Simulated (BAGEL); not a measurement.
# C2H4NO (SMILES C/C=N\[O]): UHF/6-31G(d) (density fitting with qzvpp-jkfit, spherical functions)

Aim: the vertical doublet–quartet gap of C2H4NO at UHF/6-31G* (density fitting with qzvpp-jkfit, spherical functions), from 2 runs. 

Program for the calculation: BAGEL 1.2.2.

3 further runs of the same task are left out: 2 that didn't finish, 1 set aside as unsound or not needed. Runs told in other sessions of the task aren't counted.

## 1. Starting point

C2H4NO has 8 atoms, charge 0, and is taken as a doublet. As SMILES, `C/C=N\[O]`. The coordinates come from a GFN2-xTB relaxation.

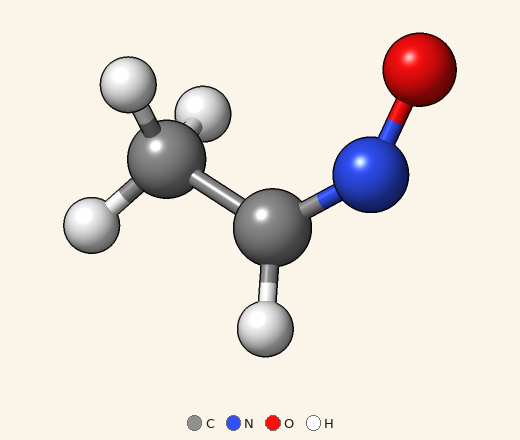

Viewed from a chosen angle; carbon grey, nitrogen blue, oxygen red, hydrogen white.

## 2. The energy at UHF/6-31G(d) (density fitting with qzvpp-jkfit, spherical functions)

job.json

```json
{ "bagel": [

{
  "title": "molecule",
  "basis": "6-31gs.json",
  "df_basis": "qzvpp-jkfit",
  "angstrom": true,
  "geometry": [
    { "atom": "C", "xyz": [   -0.263250,    0.820610,   -0.227060 ] },
    { "atom": "C", "xyz": [   -0.297030,   -0.577390,    0.332900 ] },
    { "atom": "N", "xyz": [    0.671110,   -1.372340,    0.296980 ] },
    { "atom": "O", "xyz": [    1.826200,   -1.426780,   -0.095030 ] },
    { "atom": "H", "xyz": [   -0.051220,    0.788920,   -1.295300 ] },
    { "atom": "H", "xyz": [   -1.215900,    1.312690,   -0.061660 ] },
    { "atom": "H", "xyz": [    0.530410,    1.393860,    0.250870 ] },
    { "atom": "H", "xyz": [   -1.200320,   -0.939560,    0.798300 ] }
  ]
},
{
  "title": "uhf",
  "nopen": 1
},
{
  "title": "print",
  "file": "orbitals.molden",
  "orbitals": true
}

]}
```

The basis set 6-31G* is read from a file made from the Basis Set Exchange's data (not shown).

On the command line:

```sh
$ BAGEL_NUM_THREADS=1 BAGEL job.json > job.out
```

The log of the run:

```text
* using 1 threads per process

  ===============================================================
  ===============================================================

  *** Geometry ***

  { "atom" : "C", "xyz" : [     -0.497470,      1.550728,     -0.429081 ] },
  { "atom" : "C", "xyz" : [     -0.561305,     -1.091109,      0.629090 ] },
  { "atom" : "N", "xyz" : [      1.268214,     -2.593347,      0.561211 ] },
  { "atom" : "O", "xyz" : [      3.451018,     -2.696223,     -0.179581 ] },
  { "atom" : "H", "xyz" : [     -0.096792,      1.490843,     -2.447762 ] },
  { "atom" : "H", "xyz" : [     -2.297718,      2.480625,     -0.116521 ] },
  { "atom" : "H", "xyz" : [      1.002330,      2.634014,      0.474076 ] },
  { "atom" : "H", "xyz" : [     -2.268276,     -1.775511,      1.508568 ] },

  Number of auxiliary basis functions:      376

  Since a DF basis is specified, we compute 2- and 3-index integrals:
    o Being stored without compression. Storage requirement is 0.012 GB

  Number of basis functions:       64
  Number of electrons      :       31

    * METHOD: MOLECULE                             0.13

  *** Open-shell HF ***

  === Nuclear Repulsion ===
   112.7077103640

      * DIIS with orbital gradients will be used.

  === UHF iteration (6-31gs.json) ===
      0       -207.10089689          0.03808115           0.05
      1       -207.19876519          0.02843452           0.05
      2       -207.22586668          0.02272770           0.05
      3       -207.26648246          0.00239023           0.05
      4       -207.26872058          0.00131071           0.05
      5       -207.26990204          0.00111229           0.05
      6       -207.27094714          0.00081866           0.05
      7       -207.27234413          0.00053219           0.05
      8       -207.27324821          0.00016500           0.05
      9       -207.27337278          0.00013493           0.05
     10       -207.27357501          0.00006619           0.05
     11       -207.27371844          0.00005741           0.05
     12       -207.27386058          0.00005449           0.05
     13       -207.27397307          0.00005365           0.05
     14       -207.27401952          0.00005285           0.05
     15       -207.27432347          0.00003943           0.05
     16       -207.27445283          0.00003672           0.05
     17       -207.27444375          0.00002629           0.05
     18       -207.27445928          0.00000922           0.05
     19       -207.27446071          0.00000544           0.05
     20       -207.27446057          0.00000421           0.05
     21       -207.27446103          0.00000188           0.05
     22       -207.27446101          0.00000149           0.05
     23       -207.27446096          0.00000131           0.05
     24       -207.27446097          0.00000118           0.05
     25       -207.27446100          0.00000098           0.05
     26       -207.27446104          0.00000044           0.05
     27       -207.27446104          0.00000028           0.05
     28       -207.27446104          0.00000019           0.05
     29       -207.27446104          0.00000011           0.05
     30       -207.27446104          0.00000005           0.05
     31       -207.27446104          0.00000003           0.05
     32       -207.27446104          0.00000002           0.05
     33       -207.27446104          0.00000002           0.05
     34       -207.27446104          0.00000002           0.05
     35       -207.27446104          0.00000001           0.05
     36       -207.27446104          0.00000001           0.05
    * SCF iteration converged.

    * S^2 (UHF) is 0.9593

    * Permanent dipole moment:
           (    0.935051,    -0.675850,    -0.069793) a.u.

    * METHOD: UHF                                  1.92

    * METHOD: PRINT                                0.01

  ===============================================================
```

Run time: 2.2 s. Hardware: 1 thread of Arm Neoverse V1, shared host.

## 3. The quartet at the same level

hf.json

```json
{ "bagel" : [

{
  "title" : "molecule",
  "basis" : "6-31gs.json",
  "df_basis" : "qzvpp-jkfit",
  "angstrom" : "true",
  "geometry" : [
    { "atom" : "C", "xyz" : [   -0.263250,    0.820610,   -0.227060 ] },
    { "atom" : "C", "xyz" : [   -0.297030,   -0.577390,    0.332900 ] },
    { "atom" : "N", "xyz" : [    0.671110,   -1.372340,    0.296980 ] },
    { "atom" : "O", "xyz" : [    1.826200,   -1.426780,   -0.095030 ] },
    { "atom" : "H", "xyz" : [   -0.051220,    0.788920,   -1.295300 ] },
    { "atom" : "H", "xyz" : [   -1.215900,    1.312690,   -0.061660 ] },
    { "atom" : "H", "xyz" : [    0.530410,    1.393860,    0.250870 ] },
    { "atom" : "H", "xyz" : [   -1.200320,   -0.939560,    0.798300 ] }
  ]
},
{ "title" : "uhf", "nopen" : 3 },
{ "title" : "print", "file" : "orbitals.molden", "orbitals" : "true" }

]}
```

The basis set 6-31G* is read from a file made from the Basis Set Exchange's data (not shown).

On the command line:

```sh
$ BAGEL_NUM_THREADS=1 BAGEL hf.json > hf.out
```

The log of the run:

```text
* using 1 threads per process

  ===============================================================
  ===============================================================

  *** Geometry ***

  { "atom" : "C", "xyz" : [     -0.497470,      1.550728,     -0.429081 ] },
  { "atom" : "C", "xyz" : [     -0.561305,     -1.091109,      0.629090 ] },
  { "atom" : "N", "xyz" : [      1.268214,     -2.593347,      0.561211 ] },
  { "atom" : "O", "xyz" : [      3.451018,     -2.696223,     -0.179581 ] },
  { "atom" : "H", "xyz" : [     -0.096792,      1.490843,     -2.447762 ] },
  { "atom" : "H", "xyz" : [     -2.297718,      2.480625,     -0.116521 ] },
  { "atom" : "H", "xyz" : [      1.002330,      2.634014,      0.474076 ] },
  { "atom" : "H", "xyz" : [     -2.268276,     -1.775511,      1.508568 ] },

  Number of auxiliary basis functions:      376

  Since a DF basis is specified, we compute 2- and 3-index integrals:
    o Being stored without compression. Storage requirement is 0.012 GB

  Number of basis functions:       64
  Number of electrons      :       31

    * METHOD: MOLECULE                             0.13

  *** Open-shell HF ***

  === Nuclear Repulsion ===
   112.7077103640

      * DIIS with orbital gradients will be used.

  === UHF iteration (6-31gs.json) ===
      0       -207.02130628          0.03013264           0.05
      1       -207.13222326          0.01497499           0.05
      2       -207.15016678          0.01043474           0.05
      3       -207.15971324          0.00248494           0.05
      4       -207.16145205          0.00086765           0.05
      5       -207.16190044          0.00053585           0.05
      6       -207.16214593          0.00039938           0.05
      7       -207.16233548          0.00029846           0.05
      8       -207.16251895          0.00016948           0.05
      9       -207.16257741          0.00009216           0.05
     10       -207.16259754          0.00005391           0.05
     11       -207.16260009          0.00002927           0.05
     12       -207.16260100          0.00001386           0.05
     13       -207.16260121          0.00000733           0.05
     14       -207.16260132          0.00000340           0.05
     15       -207.16260135          0.00000204           0.05
     16       -207.16260136          0.00000080           0.05
     17       -207.16260136          0.00000039           0.05
     18       -207.16260136          0.00000031           0.05
     19       -207.16260136          0.00000022           0.05
     20       -207.16260136          0.00000011           0.05
     21       -207.16260136          0.00000005           0.05
     22       -207.16260136          0.00000003           0.05
     23       -207.16260136          0.00000001           0.05
    * SCF iteration converged.

    * S^2 (UHF) is 3.7892

    * Permanent dipole moment:
           (    0.696583,    -0.397422,    -0.094001) a.u.

    * METHOD: UHF                                  1.28

    * METHOD: PRINT                                0.01

  ===============================================================
```

Run time: 1.6 s. Hardware: 1 thread of Arm Neoverse V1, shared host.

## 4. Summary of results

Level: UHF/6-31G* (density fitting with qzvpp-jkfit, spherical functions).

| quantity | value |
| --- | --- |
| doublet: total energy | -207.27446 Eh |
| doublet: dipole moment | 2.94 D |
| doublet: ⟨S²⟩ | 0.959 |
| quartet: total energy | -207.16260 Eh |
| quartet: dipole moment | 2.05 D |
| quartet: ⟨S²⟩ | 3.789 |
| vertical energy of the quartet above the doublet | 3.044 eV |

At this shape the quartet lies 3.04 eV (294 kJ/mol) above the doublet. ⟨S²⟩ (doublet) is 0.96 where a pure doublet has 0.75: the reference is spin-contaminated.
